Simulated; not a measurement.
**Run report: C₅H₁₂S, single-point calculation**

The run: single-point calculation of C₅H₁₂S (3-Methyl-1-butanethiol), multiplicity 3. Method and program: CCSD(T)/6-31G*, UHF.

The geometry is that of the parent species in another charge or spin state. The geometry comes from this level: PBE0-D4/def2-TZVP.

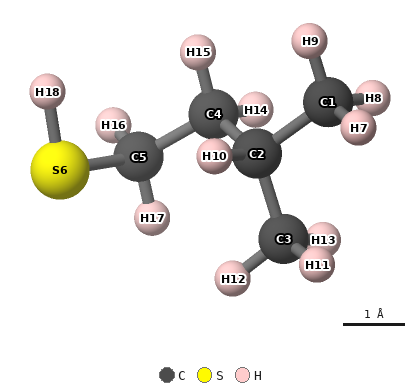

*The input geometry (ball-and-stick view, seen at a tilt; atoms are numbered from 1 in the order of the input).*

Bond lengths as drawn: C–C 1.52 to 1.53 Å, C–H 1.09 to 1.10 Å, C–S 1.81 Å and H–S 1.34 Å.

### Input
```yaml
crystal:
  periodic: [false, false, false]
  atoms:
    - {symbol: C, position_ang: [0.561390, -0.683430, 1.839870]}
    - {symbol: C, position_ang: [-0.177310, -0.098980, 0.645160]}
    - {symbol: C, position_ang: [-1.360740, -0.974080, 0.260000]}
    - {symbol: C, position_ang: [0.790510, 0.102070, -0.516320]}
    - {symbol: C, position_ang: [0.211800, 0.740710, -1.767020]}
    - {symbol: S, position_ang: [-0.522930, 2.381780, -1.526760]}
    - {symbol: H, position_ang: [-0.102530, -0.789750, 2.701290]}
    - {symbol: H, position_ang: [0.961460, -1.675480, 1.605660]}
    - {symbol: H, position_ang: [1.400210, -0.049490, 2.139550]}
    - {symbol: H, position_ang: [-0.563890, 0.886970, 0.927390]}
    - {symbol: H, position_ang: [-2.012760, -1.144440, 1.120120]}
    - {symbol: H, position_ang: [-1.971030, -0.519080, -0.523210]}
    - {symbol: H, position_ang: [-1.023260, -1.952410, -0.098940]}
    - {symbol: H, position_ang: [1.208140, -0.873100, -0.802800]}
    - {symbol: H, position_ang: [1.638410, 0.705870, -0.172380]}
    - {symbol: H, position_ang: [0.970930, 0.807300, -2.548080]}
    - {symbol: H, position_ang: [-0.604750, 0.140230, -2.174440]}
    - {symbol: H, position_ang: [0.596370, 2.995330, -1.109050]}
basis:
  gaussian: {orbitals: 6-31G_st_-spherical.json}
accuracy: high
scf: {omitted_lower_state_checks: [cluster_reference, increment]}
magnetization: {spin_polarized: true, initial_magnetization: 2}
correlation: {method: ccsd_t, frozen_orbitals: {C: 1, H: 0, S: 5}}
```

Machine: 1 thread of Arm Neoverse V1, 24 GiB of memory available, shared host.

Launched with:
```bash
dft run input.yaml --threads 1 --pin off --max-ram 3480MiB --events-out events.jsonl --progress --plain --runs-dir runs
```

### What the program printed
```
Functional definition: HF
  name "HF"
  exchange = exact_x
  correlation = 0
these checks for a lower state are left out or cut short: cluster_reference, increment
2892 factors; integrals over basis functions are off by at most 4.0e-9 eV
mean field evaluation 1: about -16149.5122 eV, gradient 2.3e1 eV
mean field evaluation 2: about -16149.5176 eV, gradient 2.3e1 eV
mean field evaluation 4: about -16153.5054 eV, gradient 3.4e0 eV
mean field evaluation 8: about -16153.6989 eV, gradient 3.8e-1 eV
mean field evaluation 16: about -16153.7391 eV, gradient 4.8e-5 eV
mean field evaluation 32: about -16153.7356 eV, gradient 4.4e-1 eV
mean field -16153.73908525 eV, -593.6389619853 hartree, gradient 3.0e-8 eV, S^2 2.017873; 4 other end points of the search recorded, 0 dependent functions left out
10 core orbitals not correlated: weight in the atoms' cores, before any rotation towards them, 1.000 or more for the frozen orbitals, at most 0.000 for the correlated occupied ones
reference -16153.73908525 eV, -593.6389619853 hartree; 20, 18 occupied and 82, 84 virtual orbitals, 2892 factors
second order -20.68199501 eV of doubles, -0.00000000 eV of singles
cycle   1  -22.09952612 eV  change    -1.4e0 eV  update   1.1e-1
cycle   2  -22.79168808 eV  change   -6.9e-1 eV  update   3.4e-2
cycle   3  -22.90237558 eV  change   -1.1e-1 eV  update   1.7e-2
cycle   4  -22.90553393 eV  change   -3.2e-3 eV  update   9.7e-3
cycle   5  -22.90632152 eV  change   -7.9e-4 eV  update   7.2e-3
cycle   6  -22.90725523 eV  change   -9.3e-4 eV  update   5.0e-3
cycle   7  -22.90891777 eV  change   -1.7e-3 eV  update   3.2e-3
cycle   8  -22.91035579 eV  change   -1.4e-3 eV  update   1.8e-3
cycle   9  -22.91070896 eV  change   -3.5e-4 eV  update   8.3e-4
cycle  10  -22.91071841 eV  change   -9.5e-6 eV  update   3.5e-4
cycle  11  -22.91091529 eV  change   -2.0e-4 eV  update   1.5e-4
cycle  12  -22.91083370 eV  change    8.2e-5 eV  update   6.7e-5
cycle  13  -22.91082200 eV  change    1.2e-5 eV  update   2.4e-5
cycle  14  -22.91080512 eV  change    1.7e-5 eV  update   1.1e-5
cycle  15  -22.91079589 eV  change    9.2e-6 eV  update   5.5e-6
cycle  16  -22.91079587 eV  change    2.2e-8 eV  update   2.7e-6
cycle  17  -22.91079770 eV  change   -1.8e-6 eV  update   1.4e-6
cycle  18  -22.91079788 eV  change   -1.8e-7 eV  update   8.9e-7
cycle  19  -22.91079765 eV  change    2.3e-7 eV  update   6.0e-7
cycle  20  -22.91079711 eV  change    5.4e-7 eV  update   4.1e-7
cycle  21  -22.91079707 eV  change    4.0e-8 eV  update   2.3e-7
cycle  22  -22.91079723 eV  change   -1.5e-7 eV  update   1.1e-7
cycle  23  -22.91079732 eV  change   -9.7e-8 eV  update   6.0e-8
cycle  24  -22.91079737 eV  change   -4.3e-8 eV  update   3.7e-8
cycle  25  -22.91079742 eV  change   -5.2e-8 eV  update   1.0e-7
cycle  26  -22.91079744 eV  change   -2.6e-8 eV  update   2.5e-8
cycle  27  -22.91079745 eV  change   -3.6e-9 eV  update   9.9e-9
cycle  28  -22.91079745 eV  change   -2.0e-9 eV  update   6.5e-9
cycle  29  -22.91079745 eV  change  -2.3e-10 eV  update   4.5e-9
perturbative correction -0.67845663 eV, -0.0249328213 hartree
Total energy: -16177.32833933 eV, -594.5058510834 hartree
Checks for a lower state left out: cluster_reference, increment
```

### Key numbers

| quantity | value |
| --- | --- |
| outcome | converged |
| total energy | −594.505851 hartree |
| SCF energy | −593.638962 hartree |
| MP2 energy | −594.399011 hartree |
| CCSD energy | −594.480918 hartree |
| correlation energy | −0.866889 hartree |
| (T) correction | −0.024933 hartree |
| basis functions | 112 |
| T1 diagnostic | 0.017 |
| ⟨S²⟩ | 2.018 |
| SCF solution under orbital rotations | stable |
| wall time | 7.4 min |
| peak memory | 2.5 GiB |
